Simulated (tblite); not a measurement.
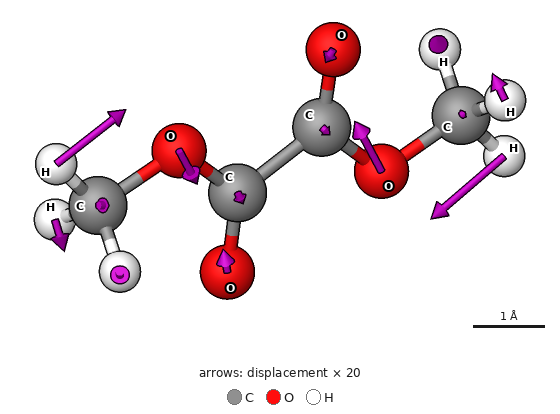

This is a relaxation of C$_{4}$H$_{6}$O$_{4}$. The starting structure is drawn; purple arrows show the displacements, magnified 20 times. The two geometries are superimposed by the best rigid fit.

Style: ball-and-stick. Shown at a tilt.

Method: tblite 0.8.0, GFN2-xTB geometry optimisation, gas phase. 

Question: Which element moves most?

Answer: Hydrogen: up to 0.070 Å, against 0.047 Å for oxygen.

Question: What did the optimiser do to the structure, and how much energy did it gain?

Answer: Over 16 geometry steps the energy falls by 12.1 kJ/mol. The largest move after the best rigid fit is that of an H atom, 0.070 Å. Largest moves by element: H 0.070 Å, O 0.047 Å, C 0.013 Å. Among the contacts that change: C–O 1.372 → 1.323 Å, C–O 1.228 → 1.201 Å, C–O 1.346 → 1.323 Å, C–O 1.430 → 1.423 Å. Among the angles between lasting bonds that change: H–C–H 107.9° → 110.8°, C–O–C 113.6° → 116.1°, O–C–H 108.3° → 106.2°.
